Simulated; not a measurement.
# ZrTaS3: one candidate of a structure search

Aim: relax a trial structure of ZrTaS3 and see where it ends.

Method: DFT PBE, scalar-relativistic, plane waves, PAW.

1 further run of the same task is left out (it didn't finish).

### Step 1. The system as given

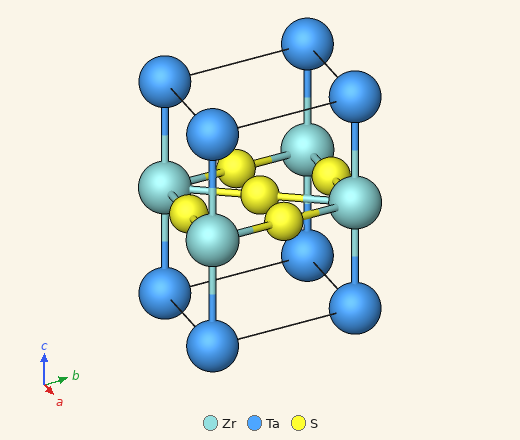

Start, viewed slightly off an axis; zirconium light teal, tantalum blue, sulfur yellow. Atoms on the faces are drawn again on the opposite ones.

As a file:

```
Zr Ta S
1.0
     4.96527    0.00000    0.00000
    -2.48264    4.30005    0.00000
     0.00000    0.00000    5.51670
Zr Ta S
1 1 3
Direct
  0.00000 0.00000 0.50000
  0.00000 0.00000 0.00000
  0.50000 0.00000 0.50000
  0.00000 0.50000 0.50000
  0.50000 0.50000 0.50000
```

The cell is invented: random cell by space group and Wyckoff sites (P6/mmm, No. 191). The dimensions are guesses.

### Step 2. A first look at the guess

input.yaml reads:

```yaml
crystal:
  lattice:
    - [4.96527256, 0.0, 0.0]
    - [-2.48263628, 4.30005217, 0.0]
    - [0.0, 0.0, 5.5167001]
  atoms:
    - { symbol: Zr, position: [0.0, 0.0, 0.5] }
    - { symbol: Ta, position: [0.0, 0.0, 0.0] }
    - { symbol: S, position: [0.5, 0.0, 0.5] }
    - { symbol: S, position: [0.0, 0.5, 0.5] }
    - { symbol: S, position: [0.5, 0.5, 0.5] }
basis:
  ecutwfc: 420
kpoints:
  mp_grid: { grid: [6, 6, 4] }
hamiltonian:
  xc: pbe
scf:
  occupations: { method: gaussian, width: 0.1 }
  lower_state_search: "off"
output:
  forces: true
  stress: true
  eigenvalues: true
```

Started as:

```sh
> dft run input.yaml --threads 1 --pin off --max-ram 2560MiB --backend cpu --events-out ev --progress --plain --runs-dir out
```

What it wrote (excerpt; [...] marks lines left out):

```text
Warning: RAYON_NUM_THREADS=1 ignored (pool sized by the plan → 1); use --threads N
[...]
Pseudopotentials: kind: paw
Pseudopotential: Zr, paw, valence charge 12, recommended cutoff 420 eV (normal), Zr.paw
Pseudopotential: Ta, paw, valence charge 13, recommended cutoff 420 eV (normal), Ta.paw
Pseudopotential: S, paw, valence charge 6, recommended cutoff 420 eV (normal), S.paw
Functional definition: PBE
[...]
Crystal: 5 atoms, lattice volume = 117.787 Å³
Basis set: ecut = 420 eV, 2305 PW (Γ), exchange–correlation on 72×72×80 points (8 copies of the dense FFT grid, shifted against one another)
Bands: 27, of which v1, the nominal top of the filled ones, is band 22 counted from 1 (21 counted from 0)
Symmetry: 24 space group operations
Space group: P6/mmm (ITA 191), of the structure as read, at distance tolerance 4.9e-5 Å
k-points: 21 of 144
[...]
SCF iter   1: F=—  HF=-16816.388647 eV  |F-HF|=—  |Δ(HF+E_count)|=         —  Δρ=9.16e-3  dr2=2.04e-1  ethr=1.77e-3  ⟨swp⟩=5.6  Hψ=2513  notcnv=0
[...]
SCF iter   9: F=-16816.351045 eV  HF=-16816.351045 eV  |F-HF|=7.66e-9  |Δ(HF+E_count)|=   6.86e-8  Δρ=4.49e-6  dr2=2.13e-8  ethr=2.33e-10  ⟨swp⟩=5.6  Hψ=2338  notcnv=0
[...]
SCF converged after 9 iterations
Free energy (F): -16816.351045 eV
[...]
E sigma→0 (E₀):  -16816.323748 eV
Entropy (-TS):   -0.054595 eV (-10.919 meV/atom)
Fermi energy:    8.733788 eV
[...]
--- Forces (eV/Å), atoms counted from 1 ---
  atom   1  Zr    -0.00000000     0.00000000     0.00000000
  atom   2  Ta     0.00000000    -0.00000000     0.00000000
  atom   3  S     -0.00000000     0.00000000     0.00000000
  atom   4  S      0.00000000     0.00000000     0.00000000
  atom   5  S      0.00000000    -0.00000000     0.00000000
[...]
--- Stress (GPa, compression-positive) ---
       15.686953       0.000000       0.000000
        0.000000      15.686953       0.000000
        0.000000       0.000000      -1.677860
  P = ⅓ Tr σ = 9.8987 GPa (98.987 kbar)
--- Band table (eV; the first three rows and the last of 21) ---
  k-point 0: bands = ["-60.2828", "-39.9663", "-26.8867", "-26.8867", "-26.4870", "-18.3134", "-18.3134", "-18.0205", "-7.9234", "-3.4129", "-3.4129", "0.1083", "3.1999", "3.1999", "3.3733", "5.1278", "6.9578", "6.9578", "7.2175", "7.2175", "7.4492", "8.8574", "8.8574", "9.7294", [...]
[...]
```

It took 2.5 s on 1 thread of Intel Xeon Platinum 8488C (Sapphire Rapids), shared host; peak memory 0.47 GiB.

From the probe: pressure 9.9 GPa, largest force 0.00 eV/Å, gap on this mesh none (metal). A guess like this is first relaxed loosely on the coarse mesh.

### Step 3. Spin check on a coarse mesh

Edit input.yaml of step 2 so:

```diff
@@ -7,3 +7,3 @@
     - { symbol: Zr, position: [0.0, 0.0, 0.5] }
-    - { symbol: Ta, position: [0.0, 0.0, 0.0] }
+    - { symbol: Ta, position: [0.0, 0.0, 0.0], spin: 1.0 }
     - { symbol: S, position: [0.5, 0.0, 0.5] }
@@ -24 +24,4 @@
   eigenvalues: true
+  populations: true
+magnetization:
+  spin_polarized: true
```

Started as:

```sh
> dft run input.yaml --threads 1 --pin off --max-ram 2560MiB --backend cpu --events-out ev --progress --plain --runs-dir out
```

What it wrote (excerpt; [...] marks lines left out):

```text
[...]
SCF converged after 15 iterations
Magnetization: 3.4618 μB (23.2309 up, 19.7691 down)
Absolute magnetization: 3.4638 μB (∫|ρ↑−ρ↓|, with the PAW one-centre terms)
Spin contamination: 0.0755 ħ² per cell (⟨S²⟩ above its minimum at these occupations)
Per-site moments (μB) at R_I (Å): [(0.06954351831524146, 1.0240874650625302), (1.7833150582184307, 1.1378193956250002), (0.034166517333310706, 1.0240874650625302), (0.03416651733331059, 1.0240874650625302), (0.034166517333310616, 1.0240874650625302)]
Free energy (F): -16816.719702 eV
[...]
E sigma→0 (E₀):  -16816.701709 eV
Entropy (-TS):   -0.035987 eV (-7.197 meV/atom)
Fermi energy:    8.779111 eV
[...]
--- Forces (eV/Å), atoms counted from 1 ---
  atom   1  Zr    -0.00000000    -0.00000000     0.00000000
  atom   2  Ta     0.00000000     0.00000000     0.00000000
  atom   3  S      0.00000000     0.00000000     0.00000000
  atom   4  S     -0.00000000     0.00000000     0.00000000
  atom   5  S     -0.00000000     0.00000000     0.00000000
[...]
--- Stress (GPa, compression-positive) ---
       16.717235       0.000000       0.000000
       -0.000000      16.717235       0.000000
        0.000000       0.000000       1.750485
  P = ⅓ Tr σ = 11.7283 GPa (117.283 kbar)
--- Band table (eV; the first three rows and the last of 42) ---
[...]
--- Löwdin populations: 5 sites ---
  site symbol       q [e]    m [muB]
     0     Zr     11.9497     0.1510
     1     Ta     12.6381     3.1140
     2      S      6.0136     0.0444
     3      S      6.0136     0.0444
     4      S      6.0136     0.0444
  spilling = 0.008635 (of n_electrons = 43.000000)
```

Wall time 8.7 s (1 thread of Intel Xeon Platinum 8488C (Sapphire Rapids), shared host); peak memory 0.53 GiB.

Per atom:

```
atom  moment in the atom's sphere (μB)  Löwdin electrons
 Zr1                              0.07             11.95
 Ta2                              1.78             12.64
  S3                              0.03              6.01
  S4                              0.03              6.01
  S5                              0.03              6.01
```

The Löwdin counts miss 0.37 of the 43 electrons, which the atomic orbitals do not span, so they are no charges.

The same cell is solved with trial moments on Ta. The largest site moment that stays is 1.78 μB and the cell's total 3.46 μB. The workflow keeps spin only above 0.25 μB on a site, so spin is kept from here on.

### Step 4. Rough relaxation on the coarse mesh

Edit input.yaml of step 3 so:

```diff
@@ -27 +27,6 @@
   spin_polarized: true
+relax:
+  adjacent_minimum: "off"
+  f_tol: 0.04
+  max_steps: 70
+  cell: { stress_tol: 0.4 }
```

Started as:

```sh
> dft run input.yaml --threads 1 --pin off --max-ram 2560MiB --backend cpu --events-out ev --progress --plain --runs-dir out
```

What it wrote:

```text
Warning: RAYON_NUM_THREADS=1 ignored (pool sized by the plan → 1); use --threads N
Engine: dft, x86_64-unknown-linux-gnu
[... 5 set-up lines as earlier in the session ...]
  parameter kappa = 0.804
  parameter beta = 0.06672455060314922
  exchange = pbe_x(kappa = kappa, mu = beta*pi^2/3)
  correlation = pbe_c(beta = beta)
Crystal: 5 atoms, lattice volume = 117.787 Å³
Basis set: ecut = 420 eV, 2305 PW (Γ), exchange–correlation on 72×72×80 points (8 copies of the dense FFT grid, shifted against one another)
Bands: 27, of which v1, the nominal top of the filled ones, is band 22 counted from 1 (21 counted from 0)
[... 2 set-up lines as earlier in the session ...]
Magnetic group: BNS 191.233 (UNI 1463), of the structure as read, at distance tolerance 4.9e-5 Å
k-points: 21 of 144
Non-local potential: Zr, projectors of the file, l = 0: 3, l = 1: 2, l = 2: 2, l = 3: 2
Non-local potential: Ta, projectors of the file, l = 0: 3, l = 1: 2, l = 2: 2, l = 3: 1
Non-local potential: S, projectors of the file, l = 0: 2, l = 1: 2, l = 2: 2
PAW form: soft (Blöchl's): semilocal exchange-correlation on the pseudo side does not see the compensation charge
PAW one-centre angular grid: Zr, 590 points (default); XC on 64 Gauss nodes
PAW one-centre angular grid: Ta, 590 points (default); XC on 64 Gauss nodes
PAW one-centre angular grid: S, 110 points (default); XC on 64 Gauss nodes
Initial density: superposition of atomic densities (chi_scale 0.1, normalization cell, long waves kept (reshape's long-wave potential 0.03 eV rms))
Starting moments: Σ|m| = 1 μB on 1 of 5 sites
Initial wavefunctions: pseudopotential atomic-orbital guess
Functional: x = pbe(κ = 0.804, μ = 0.2195149727645171), c = pbe(β = 0.06672455060314922)
SCF iter   1: F=—  HF=-16821.916172 eV  |F-HF|=—  |Δ(HF+E_count)|=         —  Δρ=5.29e-2 (↑4.62e-2 ↓5.29e-2)  dr2=3.44e1  dr2_m=1.17e-1  M=0.948 μB ∫|m|=0.991 μB  β_m=0.30  ethr=3.10e-3  ⟨swp⟩=5.7  Hψ=5031  notcnv=0
preconditioner: auto → Kerker (q_TF=auto, 2.306 Å⁻¹)  [metal: Δε(μ)=0.015 eV  Ē_g=6.035 eV  σ=0.100 eV  W_gap=0.08  n_scr=22 (ndim 8)  ℏωp=17.8 eV  f_vac=0.023  D(μ)=6.11/eV (n_scr^D=58)]
spin=Collinear: Kerker preconditioning applied to the charge; magnetization (m = ρ↑ − ρ↓) channel mixes plain (no charge-response kernel on spin).
SCF iter   2: F=—  HF=-16817.919259 eV  |F-HF|=—  |Δ(HF+E_count)|=    4.00e0  Δρ=2.64e-2 (↑2.64e-2 ↓2.52e-2)  dr2=7.57e0  dr2_m=6.89e-2  M=1.148 μB ∫|m|=1.156 μB  β_m=0.30  ethr=3.10e-3  ⟨swp⟩=3.0  Hψ=2339  notcnv=0  defer=12
SCF iter   3: F=—  HF=-16816.616550 eV  |F-HF|=—  |Δ(HF+E_count)|=    1.30e0  Δρ=1.26e-2 (↑1.26e-2 ↓1.06e-2)  dr2=9.77e-1  dr2_m=4.04e-2  M=1.566 μB ∫|m|=1.568 μB  β_m=1.00  ethr=3.10e-3  ⟨swp⟩=2.4  Hψ=2134  notcnv=0  defer=14
SCF iter   4: F=—  HF=-16816.573868 eV  |F-HF|=—  |Δ(HF+E_count)|=   4.27e-2  Δρ=1.01e-2 (↑1.01e-2 ↓7.72e-3)  dr2=2.30e-1  dr2_m=4.82e-2  M=2.263 μB ∫|m|=2.264 μB  β_m=1.00  ethr=2.27e-3  ⟨swp⟩=2.2  Hψ=1453  notcnv=0  defer=8
SCF iter   5: F=—  HF=-16816.618681 eV  |F-HF|=—  |Δ(HF+E_count)|=   4.48e-2  Δρ=6.54e-3 (↑6.54e-3 ↓4.80e-3)  dr2=9.13e-2  dr2_m=2.75e-2  M=2.800 μB ∫|m|=2.800 μB  β_m=1.00  ethr=5.34e-4  ⟨swp⟩=2.7  Hψ=2065  notcnv=0  defer=8
SCF iter   6: F=—  HF=-16816.667582 eV  |F-HF|=—  |Δ(HF+E_count)|=   4.89e-2  Δρ=4.64e-3 (↑4.64e-3 ↓3.83e-3)  dr2=4.15e-2  dr2_m=1.16e-2  M=3.119 μB ∫|m|=3.120 μB  β_m=1.00  ethr=2.12e-4  ⟨swp⟩=2.2  Hψ=1958  notcnv=0  defer=9
SCF iter   7: F=—  HF=-16816.697925 eV  |F-HF|=—  |Δ(HF+E_count)|=   3.03e-2  Δρ=3.25e-3 (↑3.25e-3 ↓1.87e-3)  dr2=1.53e-2  dr2_m=5.53e-3  M=3.335 μB ∫|m|=3.337 μB  β_m=0.30  ethr=9.64e-5  ⟨swp⟩=8.5  Hψ=10123  notcnv=0  defer=2
Mixer restart at iter 7: flushing history
automatic band count: the SCF goes on with 32 bands, as 27 were too few: the levels above may hold too much charge
spin-set hold released at iteration 7 (site moments contracting): the magnetisation degrees of freedom join the quasi-Newton model from the next iteration; the mixer history was flushed
SCF iter   8: F=—  HF=-16816.704436 eV  |F-HF|=—  |Δ(HF+E_count)|=   6.51e-3  Δρ=2.55e-3 (↑2.55e-3 ↓1.53e-3)  dr2=7.57e-3  dr2_m=3.72e-3  M=3.366 μB ∫|m|=3.368 μB  β_m=0.65  ethr=3.56e-5  ⟨swp⟩=1.1  Hψ=1683  notcnv=0  defer=3
SCF iter   9: F=—  HF=-16816.717850 eV  |F-HF|=—  |Δ(HF+E_count)|=   1.34e-2  Δρ=1.09e-3 (↑1.09e-3 ↓4.40e-4)  dr2=2.76e-3  dr2_m=3.65e-4  M=3.448 μB ∫|m|=3.450 μB  β_m=0.82  ethr=1.76e-5  ⟨swp⟩=2.0  Hψ=1964  notcnv=0  defer=3
SCF iter  10: F=—  HF=-16816.719480 eV  |F-HF|=—  |Δ(HF+E_count)|=   1.63e-3  Δρ=1.09e-3 (↑1.09e-3 ↓3.09e-4)  dr2=3.98e-3  dr2_m=4.05e-4  M=3.453 μB ∫|m|=3.455 μB  β_m=0.72  ethr=6.41e-6  ⟨swp⟩=2.0  Hψ=2072  notcnv=0  defer=3
SCF iter  11: F=—  HF=-16816.719435 eV  |F-HF|=—  |Δ(HF+E_count)|=   4.53e-5  Δρ=2.87e-4 (↑2.87e-4 ↓1.44e-4)  dr2=3.99e-4  dr2_m=2.45e-5  M=3.460 μB ∫|m|=3.462 μB  β_m=0.86  ethr=6.41e-6  ⟨swp⟩=1.4  Hψ=1287  notcnv=0  defer=4
SCF iter  12: F=—  HF=-16816.719680 eV  |F-HF|=—  |Δ(HF+E_count)|=   2.45e-4  Δρ=1.69e-4 (↑1.69e-4 ↓7.26e-5)  dr2=1.97e-4  dr2_m=7.13e-6  M=3.462 μB ∫|m|=3.463 μB  β_m=0.91  ethr=9.28e-7  ⟨swp⟩=2.0  Hψ=1596  notcnv=0  defer=4
SCF iter  13: F=—  HF=-16816.719693 eV  |F-HF|=—  |Δ(HF+E_count)|=   1.27e-5  Δρ=4.23e-5 (↑4.23e-5 ↓3.45e-5)  dr2=1.35e-5  dr2_m=7.69e-7  M=3.463 μB ∫|m|=3.465 μB  β_m=0.95  ethr=4.57e-7  ⟨swp⟩=2.0  Hψ=1368  notcnv=0  defer=4
SCF iter  14: F=—  HF=-16816.719702 eV  |F-HF|=—  |Δ(HF+E_count)|=   9.73e-6  Δρ=1.67e-5 (↑1.67e-5 ↓7.94e-6)  dr2=5.77e-7  dr2_m=1.01e-7  M=3.462 μB ∫|m|=3.464 μB  β_m=0.98  ethr=3.14e-8  ⟨swp⟩=2.0  Hψ=1630  notcnv=0  defer=31
iter 15 did not close the SCF: its close was put off until two iterations running show no level that it waits for move by more than its bar (scf_convergence_deferred on its scf_iter line)
SCF iter  15: F=-16816.719702 eV  HF=-16816.719702 eV  |F-HF|=2.19e-9  |Δ(HF+E_count)|=   2.58e-7  Δρ=2.27e-6 (↑2.27e-6 ↓1.70e-6)  dr2=9.31e-9  dr2_m=1.87e-9  M=3.462 μB ∫|m|=3.464 μB  β_m=0.99  ethr=2.33e-10  ⟨swp⟩=7.9  Hψ=6345  notcnv=0
iter 16 did not close the SCF: its close was put off until two iterations running show no level that it waits for move by more than its bar (scf_convergence_deferred on its scf_iter line)
SCF iter  16: F=-16816.719702 eV  HF=-16816.719703 eV  |F-HF|=1.78e-9  |Δ(HF+E_count)|=   7.64e-9  Δρ=1.06e-6 (↑1.06e-6 ↓3.14e-7)  dr2=2.90e-9  dr2_m=3.65e-10  M=3.462 μB ∫|m|=3.464 μB  β_m=0.99  ethr=2.17e-11  ⟨swp⟩=1.2  Hψ=3603  notcnv=0
SCF iter  17: F=-16816.719703 eV  HF=-16816.719703 eV  |F-HF|=2.55e-11  |Δ(HF+E_count)|=  3.97e-10  Δρ=1.41e-7 (↑1.41e-7 ↓7.75e-8)  dr2=4.67e-11  dr2_m=6.45e-12  M=3.462 μB ∫|m|=3.464 μB  ethr=6.74e-12  ⟨swp⟩=1.0  Hψ=2917  notcnv=0
SCF 1 converged in 17 iterations: F = -16816.719703 eV  dr2 = 4.67e-11
relax step   1: F+E_penalty+E_count = -16816.71970250 eV  Δ(F+E_penalty+E_count) = +0.000e0 eV  max|allowed force component| = 8.415e-31 eV/Å  Δτ_max = 0.0000 Å  P = +11.728 GPa  Ω = 117.787 Å³  (17 SCF iters, dr2 threshold 1.00e-7 eV, accepted)
[... 24 lines left out ...]
relax step   2: F+E_penalty+E_count = -16817.42333822 eV  Δ(F+E_penalty+E_count) = -7.036e-1 eV  max|allowed force component| = 8.129e-29 eV/Å  Δτ_max = 0.0000 Å  P = +2.705 GPa  Ω = 131.303 Å³  energy of the carried Pulay correction = -1.919e-3 eV  (11 SCF iters, dr2 threshold 5.00e-7 eV, accepted)
[... 15 lines left out ...]
relax step   3: F+E_penalty+E_count = -16817.47717098 eV  Δ(F+E_penalty+E_count) = -5.383e-2 eV  max|allowed force component| = 1.344e-30 eV/Å  Δτ_max = 0.0000 Å  P = +0.525 GPa  Ω = 136.248 Å³  energy of the carried Pulay correction = -2.555e-3 eV  (8 SCF iters, dr2 threshold 5.00e-7 eV, accepted)
[... 13 lines left out ...]
relax step   4: F+E_penalty+E_count = -16817.47931010 eV  Δ(F+E_penalty+E_count) = -2.139e-3 eV  max|allowed force component| = 1.015e-29 eV/Å  Δτ_max = 0.0000 Å  P = +0.012 GPa  Ω = 137.518 Å³  energy of the carried Pulay correction = -2.713e-3 eV  (7 SCF iters, dr2 threshold 5.00e-7 eV, accepted)
[... 12 lines left out ...]
relax step   5: F+E_penalty+E_count = -16817.48333071 eV  Δ(F+E_penalty+E_count) = -4.021e-3 eV  max|allowed force component| = 1.294e-29 eV/Å  Δτ_max = 0.0000 Å  P = +0.033 GPa  Ω = 137.518 Å³  stress off target by 7.16e-2 GPa  SCF on the basis re-selected at this cell (its energy is not comparable with the rows above)  (7 SCF iters)
basis re-selected at this cell: Δ(F+E_penalty+E_count) = -4.021e-3 eV, ΔP = +0.022 GPa vs the last step (what re-selecting the basis moved, of the pressure what is left beyond the Pulay correction that the steps carried, after the strain that the cell walked since its last selection, with what the two solves' SCF thresholds leave and, on support functions, any second-order correction that the steps lacked; it is no measure of the basis error at this ecutwfc). This SCF's stress stands 7.16e-2 GPa from its target on what of the cell is left free (relax.cell.stress_tol is 4.00e-1 GPa) and its largest allowed force component is 1.29e-29 eV/Å (relax.f_tol is 4.00e-2 eV/Å): within both
SCF converged after 7 iterations
Magnetization: 4.0223 μB (23.5112 up, 19.4888 down)
Absolute magnetization: 4.0273 μB (∫|ρ↑−ρ↓|, with the PAW one-centre terms)
Spin contamination: 0.0340 ħ² per cell (⟨S²⟩ above its minimum at these occupations)
Per-site moments (μB) at R_I (Å): [(0.22931326722379408, 1.0913962340314083), (1.9951963429179729, 1.169620485228112), (0.05531257034650834, 1.0913962340314083), (0.05531257034650831, 1.0913962340314083), (0.05531257034650843, 1.0913962340314083)]
Free energy (F): -16817.483331 eV
Harris-Foulkes:  -16817.483331 eV  (|F-HF|=5.97e-10)
Internal energy: -16817.444592 eV  (E = F + TS)
E sigma→0 (E₀):  -16817.463961 eV
Entropy (-TS):   -0.038738 eV (-7.748 meV/atom)
Fermi energy:    6.778113 eV
--- Per-component energies (eV) ---
  E_band       = -452.941139
  E_kinetic    = 1013.652626
  E_local      = -2808.183184  (includes V_loc(G=0)·N_el)
  E_nonlocal   = 182.231189
  E_hartree    = 1008.279898
  E_xc         = -666.620519
  E_vxc        = -651.017350  (∫ρ·V_xc dr)
  E_paw        = -13150.327817  (= ΣΔE_a)
  E_vpaw       = -206.185433  (= ΣTr[D̂ρ^β])
  E_aug_tail   = 0.000171  (compensation charges beyond the density's cutoff)
  E_ewald      = -2396.476957
  E_smearing   = -0.038738  (= −TS)
  E_closure    = -0.000000  (closes the sum)
  Σ components = -16817.483331   (vs F -16817.483331, Δ=0.00e0)
--- Forces (eV/Å), atoms counted from 1 ---
  atom   1  Zr     0.00000000     0.00000000     0.00000000
  atom   2  Ta     0.00000000    -0.00000000     0.00000000
  atom   3  S      0.00000000     0.00000000     0.00000000
  atom   4  S     -0.00000000     0.00000000     0.00000000
  atom   5  S     -0.00000000    -0.00000000     0.00000000
  max |Σ_I F_I| component: 1.95e-29 eV/Å
--- Stress (GPa, compression-positive) ---
        0.071647      -0.000000       0.000000
       -0.000000       0.071647       0.000000
        0.000000       0.000000      -0.042944
  P = ⅓ Tr σ = 0.0335 GPa (0.335 kbar)
--- Band table (eV; the first three rows and the last of 42) ---
  k-point 0 ↑: bands = ["-61.9248", "-42.4485", "-28.7086", "-28.7086", "-28.4334", "-20.5922", "-20.5922", "-20.4717", "-8.4906", "-5.0204", "-5.0204", "-0.3162", "1.7681", "1.7681", "2.3429", "3.0438", "5.0282", "5.0282", "5.3820", "5.4201", "5.4201", "6.5423", "6.5423", "7.3317", "8.6013", "8.6013", "9.0593", "9.5122", "9.5122", "9.7081", "9.7081", "11.6743"]
[... 3 lines left out ...]
--- Relaxed structure (4 steps of the walk, 4 accepted, 1 SCFs on fresh bases) ---
  F+E_penalty+E_count = -16817.48333071 eV   max|allowed force component| = 1.294e-29 eV/Å   (the final SCF, on the basis selected at the relaxed cell)
  cell:  # Å, volume = 137.5177 Å³
    - [5.291618104394706, 0.0, 0.0]
    - [-2.645809052197353, 4.5826757055314715, 0.0]
    - [0.0, 0.0, 5.670887201105999]
  atoms:
    - { symbol: Zr, position: [-1.3053888968049381e-34, -5.973443545522256e-36, 0.5000000000000001] }
    - { symbol: Ta, position: [3.582838912398189e-36, 5.42074920984464e-35, 0.0] }
    - { symbol: S, position: [0.5, -1.8489062530044255e-34, 0.5000000000000001] }
    - { symbol: S, position: [5.551115123125783e-17, 0.5000000000000001, 0.5000000000000001] }
    - { symbol: S, position: [0.5, 0.5000000000000001, 0.5000000000000001] }
--- Löwdin populations: 5 sites ---
  site symbol       q [e]    m [muB]
     0     Zr     11.7296     0.4552
     1     Ta     12.5704     3.3080
     2      S      6.1441     0.0681
     3      S      6.1441     0.0681
     4      S      6.1441     0.0681
  spilling = 0.006222 (of n_electrons = 43.000000)
```

Run time: 32 s. Hardware: 1 thread of Intel Xeon Platinum 8488C (Sapphire Rapids), shared host; peak memory 0.57 GiB.

The steps of the relaxation:

```csv
step,E - E(step 1) (eV/cell),largest force component (eV/Å),pressure (GPa),volume (Å³)
1,0.0000,0.0000,11.73,117.79
2,-0.7036,0.0000,2.71,131.30
3,-0.7575,0.0000,0.52,136.25
4,-0.7596,0.0000,0.01,137.52
5,-0.7636,0.0000,0.03,137.52
```

Step 1 is the start. Step 5 repeats the geometry before it on a plane-wave basis chosen anew for that cell, so its energy need not be comparable with the rows above.

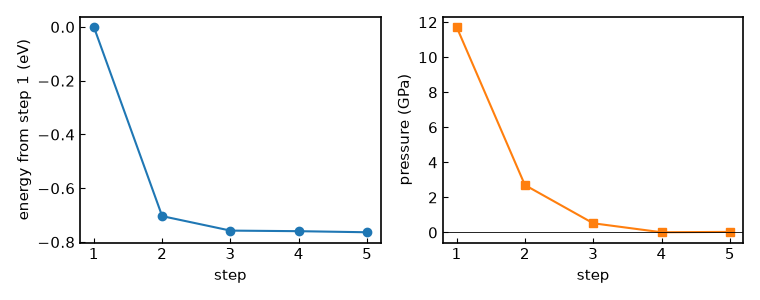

Energy and pressure along the relaxation.

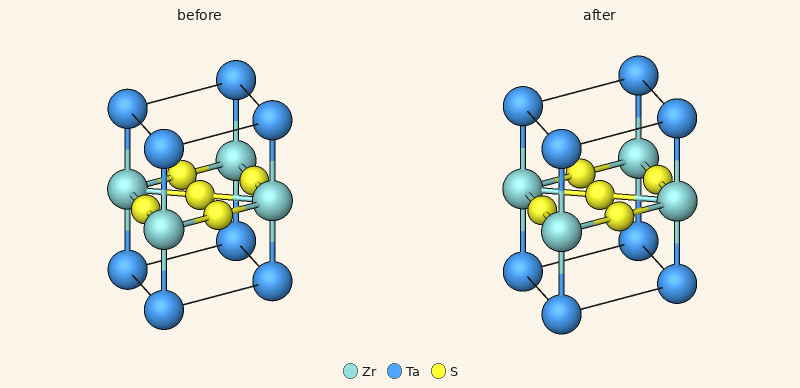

The structure before (left) and after (right) the relaxation, drawn at the same scale.

|  | before | after | change |
| --- | --- | --- | --- |
| a (Å) | 4.965 | 5.292 | +6.6 % |
| b (Å) | 4.965 | 5.292 | +6.6 % |
| c (Å) | 5.517 | 5.671 | +2.8 % |
| volume (Å³/atom) | 23.56 | 27.50 | +16.8 % |
| shortest distance (Å) | 2.483 | 2.646 | +6.6 % |
| space group (0.01 Å) | P6/mmm | P6/mmm | same |

Forces and stress were held to the start's 24 operations: a distortion of lower symmetry was not tested.

By site:

```
atom  moment in the atom's sphere (μB)  Löwdin electrons
 Zr1                              0.23             11.73
 Ta2                              2.00             12.57
  S3                              0.06              6.14
  S4                              0.06              6.14
  S5                              0.06              6.14
```

The Löwdin counts miss 0.27 of the 43 electrons, which the atomic orbitals do not span, so they are no charges.

(Continued in part 2 of 2.)
